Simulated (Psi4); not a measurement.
## Run report: BOF, single-point calculation

The run: single-point calculation of BOF. Method and program: CCSD(T)/def2-SVP, RHF (Psi4 1.11).

The geometry comes from this level: PBE0-D4/def2-TZVP.

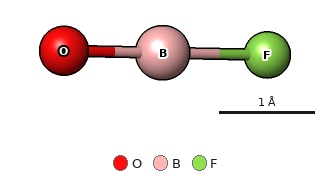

Fig. 1: The input geometry (ball-and-stick view, seen at a tilt).

### Input (job.py)
```python
import psi4

psi4.set_memory(1600000000)
psi4.set_num_threads(1)
psi4.set_output_file('bfo.out', False)

molecule = psi4.geometry("""
0 1
O      0.983100    -0.565100     0.479900
B      0.020300    -0.011600     0.009900
F     -1.003400     0.576800    -0.489800
symmetry c1
""")

psi4.set_options(dict(basis='def2-SVP', scf_type='pk', num_frozen_docc=3, orbital_optimizer_package='ooo'))

e, wfn = psi4.energy("ccsd(t)", return_wfn=True)
print('E =', round(e, 9))
```

Machine: 1 thread of AMD EPYC (Zen 3), 64 GiB of memory available, shared host.

Command:
```bash
python job.py
```

### The program's output
```
Psi4 1.11 release

   => Loading Basis Set <=

    Name: DEF2-SVP
    Role: ORBITAL
    Keyword: BASIS

         ---------------------------------------------------------
                                   SCF
                              RHF Reference
                        1 Threads,   1525 MiB Core
         ---------------------------------------------------------

  ==> Geometry <==

    Molecular point group: c1
    Full point group: C1

    Geometry (in Angstrom), charge = 0, multiplicity = 1:

       Center              X                  Y                   Z               Mass
    ------------   -----------------  -----------------  -----------------  -----------------
         O            0.000039578204    -0.000002129616     1.316131406534    15.994914619570
         B            0.000039578204    -0.000002129616     0.110210144594    11.009305360000
         F           -0.000056256230     0.000003027024    -1.171927262547    18.998403162730

  Running in c1 symmetry.

  Rotational constants: A = 933332776.82086  B =      0.31257  C =      0.31257 [cm^-1]
  Rotational constants: A = 27980612729509.00000  B =   9370.53045  C =   9370.53045 [MHz]
  Nuclear repulsion =   51.438950129702292

  Charge       = 0
  Multiplicity = 1
  Electrons    = 22
  Nalpha       = 11
  Nbeta        = 11

  ==> Algorithm <==

  SCF Algorithm Type is PK.
  DIIS enabled.
  MOM disabled.
  Fractional occupation disabled.
  Guess Type is SAD.
  Energy threshold   = 1.00e-08
  Density threshold  = 1.00e-08
  Integral threshold = 1.00e-12

  ==> Primary Basis <==

  Basis Set: DEF2-SVP
    Blend: DEF2-SVP
    Number of shells: 18
    Number of basis functions: 42
    Number of Cartesian functions: 45
    Spherical Harmonics?: true
    Max angular momentum: 2

  ==> Integral Setup <==

  Using in-core PK algorithm.
   Calculation information:
      Number of atoms:                   3
      Number of AO shells:              18
      Number of primitives:             36
      Number of atomic orbitals:        45
      Number of basis functions:        42

      Integral cutoff                 1.00e-12
      Number of threads:                 1

  Performing in-core PK
  Using 816312 doubles for integral storage.
  We computed 14407 shell quartets total.
  Whereas there are 14706 unique shell quartets.

  ==> DiskJK: Disk-Based J/K Matrices <==

    J tasked:                  Yes
    K tasked:                  Yes
    wK tasked:                  No
    Memory [MiB]:             1144
    Schwarz Cutoff:          1E-12

  Minimum eigenvalue in the overlap matrix is 1.4642619123E-02.
  Reciprocal condition number of the overlap matrix is 4.3037894926E-03.
    Using symmetric orthogonalization.

  ==> Pre-Iterations <==

  SCF Guess: Superposition of Atomic Densities via on-the-fly atomic UHF (no occupation information).

   -------------------------
    Irrep   Nso     Nmo
   -------------------------
     A         42      42
   -------------------------
    Total      42      42
   -------------------------

  ==> Iterations <==

                        Total Energy        Delta E     RMS |[F,P]|

   @RHF iter SAD:  -197.88836013501088   -1.97888e+02   0.00000e+00
   @RHF iter   1:  -198.79030811282837   -1.98790e+02   1.34675e-02 ADIIS+DIIS
   @RHF iter   2:  -198.83549056546127   -4.51825e-02   1.12691e-02 EDIIS+DIIS
   @RHF iter   3:  -198.91750626168653   -8.20157e-02   6.33081e-04 ADIIS+DIIS
   @RHF iter   4:  -198.91781880676677   -3.12545e-04   3.31553e-04 ADIIS+DIIS
   @RHF iter   5:  -198.91789043435477   -7.16276e-05   5.89106e-05 ADIIS+DIIS
   @RHF iter   6:  -198.91789655510337   -6.12075e-06   2.46628e-05 DIIS
   @RHF iter   7:  -198.91789730040534   -7.45302e-07   1.03958e-05 DIIS
   @RHF iter   8:  -198.91789743015306   -1.29748e-07   1.28745e-06 DIIS
   @RHF iter   9:  -198.91789743380212   -3.64906e-09   2.84495e-07 DIIS
   @RHF iter  10:  -198.91789743400216   -2.00032e-10   6.82613e-08 DIIS
   @RHF iter  11:  -198.91789743401017   -8.01492e-12   3.37798e-08 DIIS
   @RHF iter  12:  -198.91789743401125   -1.08002e-12   7.33582e-09 Converged
  Energy and wave function converged.

  ==> Post-Iterations <==

    Orbital Energies [Eh]
    ---------------------

    Doubly Occupied:

       1A    -26.380761     2A    -20.556376     3A     -7.727322
       4A     -1.679094     5A     -1.316639     6A     -0.850148
       7A     -0.764447     8A     -0.764447     9A     -0.629873
      10A     -0.521901    11A     -0.521901

    Virtual:

      12A      0.120610    13A      0.193475    14A      0.193475
      15A      0.319719    16A      0.445654    17A      0.445654
      18A      0.545140    19A      1.085252    20A      1.193036
      21A      1.193036    22A      1.195370    23A      1.258667
      24A      1.258667    25A      1.422274    26A      1.435262
      27A      1.435262    28A      1.519394    29A      1.570896
      30A      1.570896    31A      1.840928    32A      2.698200
      33A      3.032067    34A      3.032067    35A      3.295105
      36A      3.295105    37A      3.385985    38A      3.385985
      39A      3.958997    40A      3.964972    41A      3.964972
      42A      4.396779

    Final Occupation by Irrep:
              A
    DOCC [    11 ]
    NA   [    11 ]
    NB   [    11 ]

  @RHF Final Energy:  -198.91789743401111

   => Energetics <=

    Nuclear Repulsion Energy =             51.4389501297022917
    One-Electron Energy =                -377.2878805616119848
    Two-Electron Energy =                 126.9310329978985976
    Total Energy =                       -198.9178974340111097

Computation Completed

Properties will be evaluated at   0.000000,   0.000000,   0.000000 [a0]

Properties computed using the SCF density matrix

 Multipole Moments:

 ------------------------------------------------------------------------------------
     Multipole            Electronic (a.u.)      Nuclear  (a.u.)        Total (a.u.)
 ------------------------------------------------------------------------------------

 L = 1.  Multiply by 2.5417464519 to convert [e a0] to [Debye]
 Dipole X            :          0.0000392            0.0000155            0.0000548
 Dipole Y            :         -0.0000021           -0.0000008           -0.0000029
 Dipole Z            :         -1.9008072            1.0067641           -0.8940431
 Magnitude           :                                                    0.8940431

 ------------------------------------------------------------------------------------

	total time  =          0 seconds =       0.00 minutes
 MINTS: Wrapper to libmints.

   Calculation information:
      Number of threads:                 1
      Number of atoms:                   3
      Number of AO shells:              18
      Number of SO shells:              18
      Number of primitives:             36
      Number of atomic orbitals:        45
      Number of basis functions:        42

      Number of irreps:                  1
      Integral cutoff                 1.00e-12
      Number of functions per irrep: [  42 ]

 OEINTS: Overlap, kinetic, potential, dipole, and quadrupole integrals
         stored in file 35.

      Computing two-electron integrals...done
      Computed 253274 non-zero two-electron integrals.
        Stored in file 33.

	Wfn Parameters:
	--------------------
	Wavefunction         = CCSD_T
	Number of irreps     = 1
	Number of MOs        = 42
	Number of active MOs = 39
	AO-Basis             = NONE
	Semicanonical        = false
	Reference            = RHF
	Print Level          = 1

	IRREP	# MOs	# FZDC	# DOCC	# SOCC	# VIRT	# FZVR
	-----	-----	------	------	------	------	------
	 A	   42	    3	    8	    0	    31	    0
	Transforming integrals...
	IWL integrals will be deleted.
	(OO|OO)...
	Presorting SO-basis two-electron integrals.
	Sorting File: SO Ints (nn|nn) nbuckets = 1
	Constructing frozen core operators
	Starting first half-transformation.
	Sorting half-transformed integrals.
	First half integral transformation complete.
	Starting second half-transformation.
	Two-electron integral transformation complete.
	(OO|OV)...
	Starting second half-transformation.
	Two-electron integral transformation complete.
	(OO|VV)...
	Starting second half-transformation.
	Two-electron integral transformation complete.
	(OV|OO)...
	Starting first half-transformation.
	Sorting half-transformed integrals.
	First half integral transformation complete.
	Starting second half-transformation.
	Two-electron integral transformation complete.
	(OV|OV)...
	Starting second half-transformation.
	Two-electron integral transformation complete.
	(OV|VV)...
	Starting second half-transformation.
	Two-electron integral transformation complete.
	(VV|OO)...
	Starting first half-transformation.
	Sorting half-transformed integrals.
	First half integral transformation complete.
	Starting second half-transformation.
	Two-electron integral transformation complete.
	(VV|OV)...
	Starting second half-transformation.
	Two-electron integral transformation complete.
	(VV|VV)...
	Starting second half-transformation.
	Two-electron integral transformation complete.
	Frozen core energy     =   -182.44529936759676

	Size of irrep 0 of <ab|cd> integrals:      0.924 (MW) /      7.388 (MB)
	Total:                                     0.924 (MW) /      7.388 (MB)

	Size of irrep 0 of <ia|bc> integrals:      0.238 (MW) /      1.907 (MB)
	Total:                                     0.238 (MW) /      1.907 (MB)

	Size of irrep 0 of tijab amplitudes:       0.062 (MW) /      0.492 (MB)
	Total:                                     0.062 (MW) /      0.492 (MB)

	Nuclear Rep. energy          =     51.43895012970229
	SCF energy                   =   -198.91789743401111
	One-electron energy          =   -121.72619993528404
	Two-electron energy          =     53.81465173916754
	Reference energy             =   -198.91789743401097

	total time  =          1 seconds =       0.02 minutes
            **************************
            *                        *
            *        CCENERGY        *
            *                        *
            **************************

    Nuclear Rep. energy (wfn)     =   51.438950129702292
    SCF energy          (wfn)     = -198.917897434011110
    Reference energy    (file100) = -198.917897434010968

    Input parameters:
    -----------------
    Wave function   =     CCSD_T
    Reference wfn   =     RHF
    Brueckner       =     No
    Memory (Mbytes) =     1600.0
    Maxiter         =     50
    R_Convergence   =     1.0e-07
    E_Convergence   =     1.0e-06
    Restart         =     Yes
    DIIS            =     Yes
    AO Basis        =     NONE
    ABCD            =     NEW
    Cache Level     =     2
    Cache Type      =     LOW
    Print Level     =     1
    Num. of threads =     1
    # Amps to Print =     10
    Print MP2 Amps? =     No
    Analyze T2 Amps =     No
    Print Pair Ener =     No
    Local CC        =     No
    SCS-MP2         =     False
    SCSN-MP2        =     False
    SCS-CCSD        =     False

MP2 correlation energy -0.4440181269001780
                Solving CC Amplitude Equations
                ------------------------------
  Iter             Energy              RMS        T1Diag      D1Diag    New D1Diag    D2Diag
  ----     ---------------------    ---------   ----------  ----------  ----------   --------
     0        -0.444018126900178    0.000e+00    0.000000    0.000000    0.000000    0.131206
     1        -0.432213961973081    6.986e-02    0.014803    0.038009    0.038009    0.126032
     2        -0.443124915113276    2.620e-02    0.014013    0.036012    0.036012    0.134655
     3        -0.446657600248900    1.077e-02    0.016883    0.043584    0.043584    0.139018
     4        -0.446438806773755    1.865e-03    0.017167    0.044397    0.044397    0.139631
     5        -0.446423246289582    6.530e-04    0.017236    0.044607    0.044607    0.139835
     6        -0.446436508865064    1.760e-04    0.017255    0.044677    0.044677    0.139903
     7        -0.446434923258252    4.351e-05    0.017254    0.044678    0.044678    0.139906
     8        -0.446434248132652    1.016e-05    0.017253    0.044678    0.044678    0.139907
     9        -0.446434507872120    3.398e-06    0.017254    0.044679    0.044679    0.139908
    10        -0.446434322412277    1.013e-06    0.017254    0.044679    0.044679    0.139908
    11        -0.446434345565258    2.882e-07    0.017254    0.044679    0.044679    0.139908
    12        -0.446434327030896    8.380e-08    0.017254    0.044679    0.044679    0.139908

    Iterations converged.

    Largest TIA Amplitudes:
              6   1         0.0274067422
              7   2        -0.0274067414
              3   1         0.0217773517
              4   2        -0.0217773512
              6   5         0.0180299724
              7   4        -0.0180299723
              4   1        -0.0142156165
              3   2        -0.0142156162
              5   0         0.0122572537
              5   6         0.0104378040

    Largest TIjAb Amplitudes:
      6   6   1   1        -0.0533641679
      7   7   2   2        -0.0533641660
      6   7   1   2         0.0371073442
      7   6   2   1         0.0371073442
      6   6  11  11        -0.0254555349
      7   7  12  12        -0.0254555348
      6   6   1   5        -0.0243234747
      6   6   5   1        -0.0243234747
      7   7   2   4        -0.0243234738
      7   7   4   2        -0.0243234738

    SCF energy       (wfn)                    = -198.917897434011110
    Reference energy (file100)                = -198.917897434010968

    Opposite-spin MP2 correlation energy      =   -0.321201482148214
    Same-spin MP2 correlation energy          =   -0.122816644751964
    Singles MP2 correlation energy            =   -0.000000000000000
    MP2 correlation energy                    =   -0.444018126900178
      * MP2 total energy                      = -199.361915560911143

    Opposite-spin CCSD correlation energy     =   -0.340314052689831
    Same-spin CCSD correlation energy         =   -0.106120274341065
    Singles CCSD correlation energy           =    0.000000000000000
    CCSD correlation energy                   =   -0.446434327030896
      * CCSD total energy                     = -199.364331761041853

            **************************
            *                        *
            *        CCTRIPLES       *
            *                        *
            **************************

    Wave function   =    CCSD_T
    Reference wfn   =      RHF

    Nuclear Rep. energy (wfn)                =   51.438950129702292
    SCF energy          (wfn)                = -198.917897434011110
    Reference energy    (file100)            = -198.917897434010968
    CCSD energy         (file100)            =   -0.446434327030896
    Total CCSD energy   (file100)            = -199.364331761041853

    Number of ijk index combinations:              120
    Approx. words needed per explicit thread:          119164
    Number of threads for explicit ijk threading:    1

    MKL num_threads set to 1 for explicit threading.

    (T) energy                                =   -0.011404991127948
      * CCSD(T) total energy                  = -199.375736752169814
```

### Standard output
```
E = -199.375736752
```

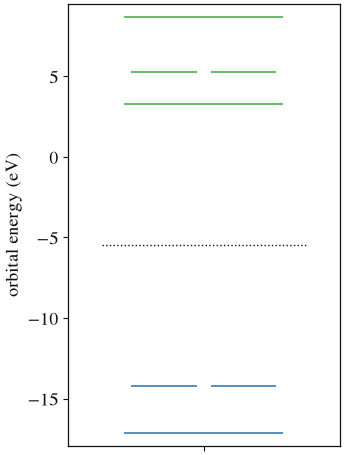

Fig. 2: Orbital energies near the frontier (SCF reference); the dotted line parts filled from empty levels, and levels within 0.02 eV of each other stand side by side. Highest filled −14.20 eV, lowest empty 3.28 eV, 17.48 eV apart.

### Key numbers

```tsv
quantity	value
outcome	converged
total energy	−199.375737 hartree
SCF energy	−198.917897 hartree
MP2 energy	−199.361916 hartree
CCSD energy	−199.364332 hartree
correlation energy	−0.457839 hartree
(T) correction	−0.011405 hartree
basis functions	42
T1 diagnostic	0.017
HOMO of the SCF reference	−14.20 eV
LUMO of the SCF reference	3.28 eV
wall time	7.2 s
peak memory	0.17 GiB
```
